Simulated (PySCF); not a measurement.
C6H14OSSi

Input

```
{"job": {"xc": "WP04", "basis": "6-31G*", "kind": "nmr", "pop": true}, "charge": 0, "multiplicity": 1}
C     -2.968691     1.653031     0.499681
O     -1.707694     1.194213     0.910086
C     -0.989995     0.486728    -0.078587
C     -1.569516    -0.902597    -0.391917
Si    -0.113819    -1.898433    -1.106310
C      1.182642    -0.598635    -0.555398
S      2.650280    -1.390431     0.178390
C      3.712909     0.063392     0.430653
C      0.441793     0.298819     0.427447
H     -2.892624     2.258269    -0.413116
H     -3.349365     2.270274     1.311535
H     -3.665743     0.827125     0.317722
H     -0.969041     1.082306    -1.008753
H     -2.426685    -0.830770    -1.058353
H     -1.921829    -1.341112     0.542597
H      0.079435    -3.192796    -0.460602
H     -0.140764    -2.018857    -2.566553
H      1.548498    -0.016243    -1.404211
H      3.825613     0.594581    -0.510700
H      3.280854     0.709591     1.189011
H      4.675202    -0.309014     0.765744
H      0.391165    -0.182868     1.405744
H      0.922624     1.270411     0.552972
```

Run with:

```sh
OMP_NUM_THREADS=1 python ens_run.py task.json out
```

Geometry: GFN2-xTB.

Theory: PySCF, WP04/6-31G*, SCF density, gas phase, non-relativistic.

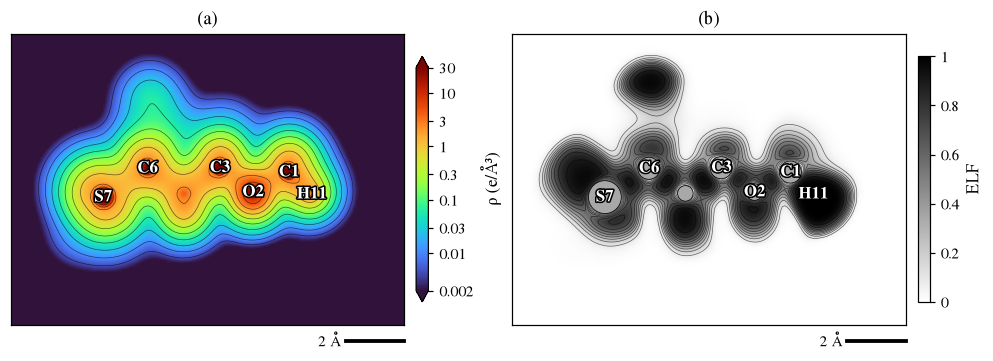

Figure 1. (a) total electron density; (b) ELF on the plane of atoms C1, O2 and C3. Grey discs cover the atomic cores in the ELF map.

Question: Read the bonding off the picture.

Answer: Atoms in the plane: C, O, S and H. C–O (1.40 Å): ρ is about 2.1 e/Å³ halfway, with its minimum of 1.8 e/Å³ about 0.5 Å from C; the ELF peaks at about 0.90 between the atoms; a polar covalent bond. C–S (1.82 Å): the density is about 1.2 e/Å³ at the midpoint; the ELF peaks at about 0.90 between the atoms: a shared electron pair. C–H (1.09 Å): the density is about 2.1 e/Å³ at the midpoint; the ELF climbs to about 1 towards the hydrogen, as it does in any bond to H (an ordinary covalent bond to hydrogen). The ELF also peaks beside O2 and S7, away from the bonds: lone-pair regions.

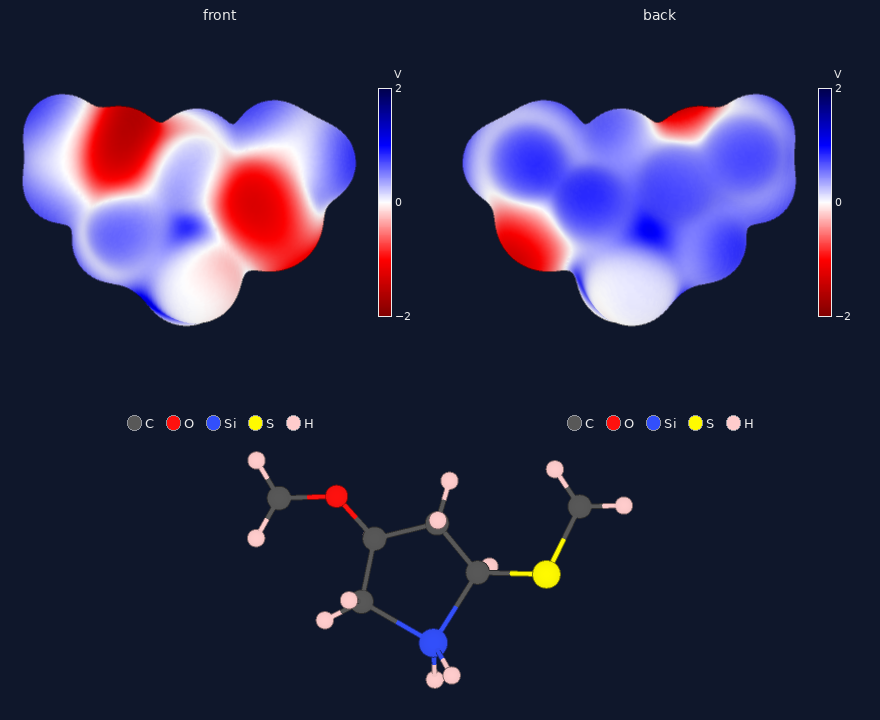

Figure 2. The electrostatic potential painted on the density surface at 0.002 e/bohr³, seen from the front and from behind; the colour scale runs from red (negative) to blue (positive). The bare structure is drawn below in the same view.

Question: Describe the electrostatic potential map.

Answer: The most negative region (about −1.5 V) lies over O2, the most positive (about +1.1 V) over Si5. O2 is a likely acceptor of a hydrogen bond.

Run time: the WP04/6-31G* NMR shielding run behind this (23 atoms in its input) took 63 s of wall time on one thread of AMD EPYC 7R43, with a peak memory of 0.86 GiB. The host was shared, so the time is rough.
